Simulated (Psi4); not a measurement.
# AlNH6: property calculation

The run: property calculation of AlNH6. Method and program: GAM/6-311G, RKS, ddCOSMO solvent acetonitrile (Psi4 1.11).

The run did not end well. The geometry comes from this level: PBE0-D4/def2-TZVP.

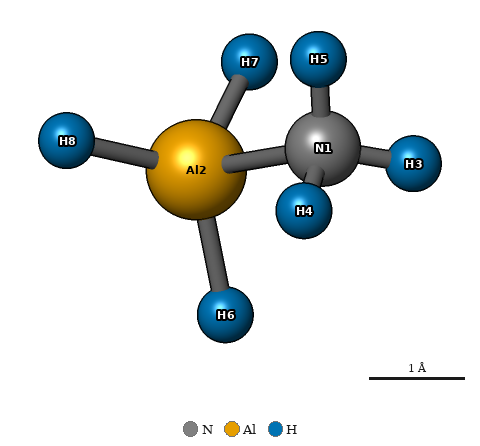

The structure as given in the input (ball-and-stick view, seen at a tilt; atoms are numbered from 1 in the order of the input). Sticks mark near contacts. Bond lengths as drawn: Al–H 1.60 Å, Al–N 2.06 Å and H–N 1.01 Å.

Input (alh6n.inp)
```
memory 1600 MB

molecule molecule1 {
  0 1
  N     -0.285300    -0.098100    -0.947700
  Al     0.332200     0.091100     1.009300
  H      0.208600     0.552800    -1.549700
  H     -1.278900     0.088700    -1.035500
  H     -0.112600    -1.036000    -1.294800
  H     -0.061100     1.625500     1.256600
  H      1.886900    -0.253000     0.823700
  H     -0.597500    -1.028100     1.682600
  symmetry c1
  no_reorient
  no_com
}

set reference rks
set scf_type direct
set diis false
set maxiter 80
set ddx true
set ddx_model cosmo
set ddx_solvent acetonitrile
set ddx_radii_set uff

E, wfn = energy('gam/6-311G', return_wfn=True)
oeprop(wfn, 'MULTIPOLE(3)', 'WIBERG_LOWDIN_INDICES', 'MBIS_CHARGES', 'ESP_AT_NUCLEI', title='GAM')
print_variables()
```

Run as:
```bash
psi4 alh6n.inp alh6n.out -n 1
```

The program's output
```
Psi4 1.11 release

  PCM or DDX continuum solvation does not make use of molecular symmetry: further calculations in C1 point group.

   => Loading Basis Set <=

    Name: 6-311G
    Role: ORBITAL
    Keyword: BASIS

         ---------------------------------------------------------
                                   SCF
                              RKS Reference
                        1 Threads,   1525 MiB Core
         ---------------------------------------------------------

  ==> Geometry <==

    Molecular point group: c1
    Full point group: C1

    Geometry (in Angstrom), charge = 0, multiplicity = 1:

       Center              X                  Y                   Z               Mass
    ------------   -----------------  -----------------  -----------------  -----------------
         N           -0.285300000000    -0.098100000000    -0.947700000000    14.003074004430
         AL           0.332200000000     0.091100000000     1.009300000000    26.981538530000
         H            0.208600000000     0.552800000000    -1.549700000000     1.007825032230
         H           -1.278900000000     0.088700000000    -1.035500000000     1.007825032230
         H           -0.112600000000    -1.036000000000    -1.294800000000     1.007825032230
         H           -0.061100000000     1.625500000000     1.256600000000     1.007825032230
         H            1.886900000000    -0.253000000000     0.823700000000     1.007825032230
         H           -0.597500000000    -1.028100000000     1.682600000000     1.007825032230

  Running in c1 symmetry.

  Rotational constants: A =      1.63787  B =      0.27839  C =      0.27835 [cm^-1]
  Rotational constants: A =  49102.18050  B =   8345.94519  C =   8344.65456 [MHz]
  Nuclear repulsion =   62.106506519526505

  Charge       = 0
  Multiplicity = 1
  Electrons    = 26
  Nalpha       = 13
  Nbeta        = 13

  ==> Algorithm <==

  SCF Algorithm Type is DIRECT.
  DIIS disabled.
  MOM disabled.
  Fractional occupation disabled.
  Guess Type is SAD.
  Energy threshold   = 1.00e-06
  Density threshold  = 1.00e-06
  Integral threshold = 1.00e-12

  ==> Primary Basis <==

  Basis Set: 6-311G
    Blend: 6-311G
    Number of shells: 36
    Number of basis functions: 52
    Number of Cartesian functions: 52
    Spherical Harmonics?: true
    Max angular momentum: 1

  ==> DFT Potential <==

   => LibXC <=

    Version 7.1.2

   => Composite Functional: GAM <=

   GAM GGA Minessota Exchange-Correlation Functional

    Deriv               =              1
    GGA                 =           TRUE
    Meta                =          FALSE

    Exchange Hybrid     =          FALSE
    MP2 Hybrid          =          FALSE

   => Exchange Functionals <=

    1.0000     XC_GGA_X_GAM

   => Correlation Functionals <=

    1.0000     XC_GGA_C_GAM

   => LibXC Density Thresholds  <==

    XC_GGA_C_GAM:  1.00E-14
    XC_GGA_X_GAM:  1.00E-14

   => Molecular Quadrature <=

    Radial Scheme          =       TREUTLER
    Pruning Scheme         =           NONE
    Nuclear Scheme         =       TREUTLER

    Blocking Scheme        =         OCTREE
    BS radius alpha        =              1
    Pruning alpha          =              1
    Radial Points          =             75
    Spherical Points       =            302
    Total Points           =         174547
    Total Blocks           =           1349
    Max Points             =            256
    Max Functions          =             52
    Weights Tolerance      =       1.00E-15

   => Loading Basis Set <=

    Name: (6-311G AUX)
    Role: JKFIT
    Keyword: DF_BASIS_SCF

  +----------------------------------------------------------------+
  |                                                                |
  |                        888      888 Y8b    d8Y                 |
  |                        888      888  Y8b  d8Y                  |
  |                        888      888   Y8888Y                   |
  |                    .d88888  .d88888    Y88Y                    |
  |                   d88  888 d88  888    d88b                    |
  |                   888  888 888  888   d8888b                   |
  |                   Y88b 888 Y88b 888  d8Y  Y8b                  |
  |                     Y88888   Y88888 d8Y    Y8b                 |
  |                                                                |
  |                              |
  |                         Version: 0.7.0                         |
  |                                                                |
  +----------------------------------------------------------------+
    enable_fmm              = True
    eta                     = 0.1
    fmm_local_lmax          = 6
    fmm_multipole_lmax      = 9
    incore                  = False
    jacobi_n_diis           = 20
    lmax                    = 9
    logfile                 =
    maxiter                 = 100
    n_lebedev               = 302
    n_proc                  = 1
    shift                   = -1.0
    solvent_kappa           = 0.0
    solvent_epsilon         = 35.688
    solvent_epsilon_optical = 1.806
    tol                     = 1e-08

    DDX numerical integration setup:

    dft_block_scheme     = ATOMIC
    dft_nuclear_scheme   = BECKE
    dft_pruning_scheme   = ROBUST
    dft_radial_points    = 35
    dft_radial_scheme    = BECKE
    dft_spherical_points = 110

    Cavity sphere setup (in Angstrom):

    Charge       X            Y            Z          Radius
    ------   ----------   ----------   ----------   ----------
      7.00    -0.285300    -0.098100    -0.947700     2.013000
     13.00     0.332200     0.091100     1.009300     2.474450
      1.00     0.208600     0.552800    -1.549700     1.587300
      1.00    -1.278900     0.088700    -1.035500     1.587300
      1.00    -0.112600    -1.036000    -1.294800     1.587300
      1.00    -0.061100     1.625500     1.256600     1.587300
      1.00     1.886900    -0.253000     0.823700     1.587300
      1.00    -0.597500    -1.028100     1.682600     1.587300

    Cavity sphere setup (in Bohr):

    Charge       X            Y            Z          Radius
    ------   ----------   ----------   ----------   ----------
      7.00    -0.539139    -0.185382    -1.790893     3.804019
     13.00     0.627767     0.172154     1.907301     4.676033
      1.00     0.394197     1.044641    -2.928509     2.999562
      1.00    -2.416771     0.167619    -1.956811     2.999562
      1.00    -0.212783    -1.957756    -2.446817     2.999562
      1.00    -0.115462     3.071750     2.374630     2.999562
      1.00     3.565724    -0.478101     1.556567     2.999562
      1.00    -1.129111    -1.942827     3.179653     2.999562

  Starting with a DF guess...

  ==> Integral Setup <==

  DFHelper Memory: AOs need 0.009 GiB; user supplied 0.912 GiB.
  SCF_SUBTYPE=INCORE selected. In-core MEM_DF algorithm will be used.
  Using in-core AOs.

  ==> MemDFJK: Density-Fitted J/K Matrices <==

    J tasked:                   Yes
    K tasked:                    No
    wK tasked:                   No
    Memory [MiB]:               933
    Algorithm:                 Core
    Schwarz Cutoff:           1E-12
    Mask sparsity (%):       1.1834
    Fitting Condition:        1E-10

   => Auxiliary Basis Set <=

  Basis Set: (6-311G AUX)
    Blend: CC-PVTZ-JKFIT
    Number of shells: 122
    Number of basis functions: 380
    Number of Cartesian functions: 451
    Spherical Harmonics?: true
    Max angular momentum: 4

  Cached 100.0% of DFT collocation blocks in 0.206 [GiB].

  Minimum eigenvalue in the overlap matrix is 1.0565713436E-02.
  Reciprocal condition number of the overlap matrix is 1.7260353680E-03.
    Using symmetric orthogonalization.

  ==> Pre-Iterations <==

  SCF Guess: Superposition of Atomic Densities via on-the-fly atomic UHF (no occupation information).

   -------------------------
    Irrep   Nso     Nmo
   -------------------------
     A         52      52
   -------------------------
    Total      52      52
   -------------------------

  ==> Iterations <==

                           Total Energy        Delta E     RMS |[F,P]|

   @DF-RKS iter SAD:  -300.15528125186614   -3.00155e+02   0.00000e+00
   @DF-RKS iter   1:  -300.44872048778922   -2.93439e-01   1.65844e-02 ADIIS
   @DF-RKS iter   2:  -300.00983741641431    4.38883e-01   2.33684e-02 ADIIS
   @DF-RKS iter   3:  -300.74474686868029   -7.34909e-01   3.94745e-03 ADIIS
   @DF-RKS iter   4:  -300.72636899572518    1.83779e-02   5.65277e-03 ADIIS
   @DF-RKS iter   5:  -300.75984035726140   -3.34714e-02   8.05454e-04 ADIIS
   @DF-RKS iter   6:  -300.75936956203907    4.70795e-04   1.01258e-03 ADIIS
   @DF-RKS iter   7:  -300.76038257469617   -1.01301e-03   2.80511e-04 ADIIS
   @DF-RKS iter   8:  -300.76046814828987   -8.55736e-05   4.40856e-05
   @DF-RKS iter   9:  -300.76046610459048    2.04370e-06   6.17043e-05
[... 61 lines of further cycles ...]
   @DF-RKS iter  71:  -300.76045630914632    9.15925e-06   1.11747e-04 ADIIS
   @DF-RKS iter  72:  -300.76046978312587   -1.34740e-05   2.19220e-05
   @DF-RKS iter  73:  -300.76046876669903    1.01643e-06   3.72374e-05
   @DF-RKS iter  74:  -300.76046583570604    2.93099e-06   6.32599e-05
   @DF-RKS iter  75:  -300.76045736988624    8.46582e-06   1.07436e-04 ADIIS
   @DF-RKS iter  76:  -300.76046942023328   -1.20503e-05   2.83580e-05
   @DF-RKS iter  77:  -300.76046771926752    1.70097e-06   4.81691e-05
   @DF-RKS iter  78:  -300.76046281523520    4.90403e-06   8.18336e-05
   @DF-RKS iter  79:  -300.76044864616040    1.41691e-05   1.38972e-04 ADIIS
   @DF-RKS iter  80:  -300.76046925162819   -2.06055e-05   3.08953e-05

PsiException: Could not converge SCF iterations in 80 iterations.

PsiException: Could not converge SCF DF preiterations in 80 iterations.

psi4.driver.p4util.exceptions.SCFConvergenceError: Could not converge SCF DF preiterations in 80 iterations.

Printing out the relevant lines from the Psithon --> Python processed input file:
    core.set_global_option("MAXITER", 80)
    core.set_global_option("DDX", "true")
    core.set_global_option("DDX_MODEL", "cosmo")
    core.set_global_option("DDX_SOLVENT", "acetonitrile")
    core.set_global_option("DDX_RADII_SET", "uff")
--> E, wfn = energy('gam/6-311G', return_wfn=True)
    oeprop(wfn, 'MULTIPOLE(3)', 'WIBERG_LOWDIN_INDICES', 'MBIS_CHARGES', 'ESP_AT_NUCLEI', title='GAM')
    print_variables()

!------------------------------------------------------------!
!                                                            !
!  Could not converge SCF DF preiterations in 80 iterations. !
!                                                            !
!------------------------------------------------------------!

    Psi4 run time: 0:01:19.94
```

What the run reported

```csv
quantity,value
outcome,not converged
hardware,"1 thread of Intel Xeon @ 2.50GHz (Skylake/Cascade Lake), 64 GiB of memory available, shared host"
wall time,82 s
peak memory,0.45 GiB
```

Diagnosis

Settings chosen away from the usual ones: diis set to false; scf_type set to direct (from disk_df). The run did not converge: “Could not converge SCF DF preiterations in 80 iterations.” Its last values are not results.
